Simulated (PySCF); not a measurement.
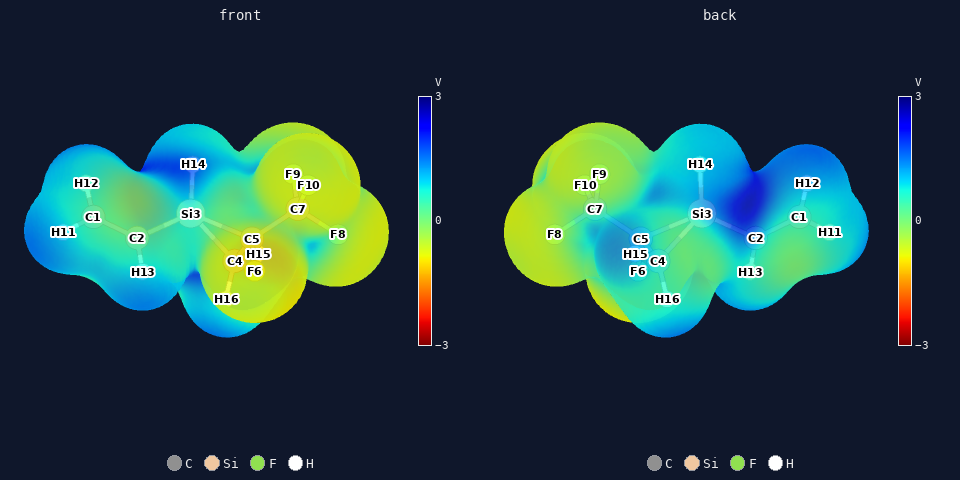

The picture shows: C$_{5}$H$_{6}$F$_{4}$Si. The electrostatic potential painted on the density surface at 0.004 e/bohr³, seen from the front and from behind; red is negative and blue positive.

Geometry: GFN2-xTB.

These are results of PySCF 2.14.0, PBE0/pcSseg-1, SCF density, gas phase, non-relativistic, not measurements.

```xyz
16

C     3.2229    0.5052    0.0137
C     2.0472    0.1325   -0.4745
Si    0.4913   -0.0355    0.5371
C    -0.7115   -1.3841   -0.0240
C    -1.1041    0.0097   -0.5190
F    -1.0696    0.1762   -1.8854
C    -2.3819    0.5563    0.0339
F    -3.4834   -0.1198   -0.3377
F    -2.3598    0.5103    1.3830
F    -2.5955    1.8379   -0.2949
H     4.1016    0.5858   -0.6059
H     3.3588    0.7441    1.0554
H     1.9681   -0.0943   -1.5321
H     0.3549    0.4881    1.8801
H    -1.4139   -1.8438    0.6575
H    -0.4327   -2.0597   -0.8215
```

Describe the electrostatic potential map.

Answer. The most negative region (about −1.0 V) lies over F6, the most positive (about +2.4 V) over Si3.

Time and hardware: the PBE0/pcSseg-1 NMR shielding run behind this (16 atoms in its input) needed 85 s of wall time on one thread of Arm Neoverse N1, with a peak memory of 0.92 GiB. The host was shared with other jobs.
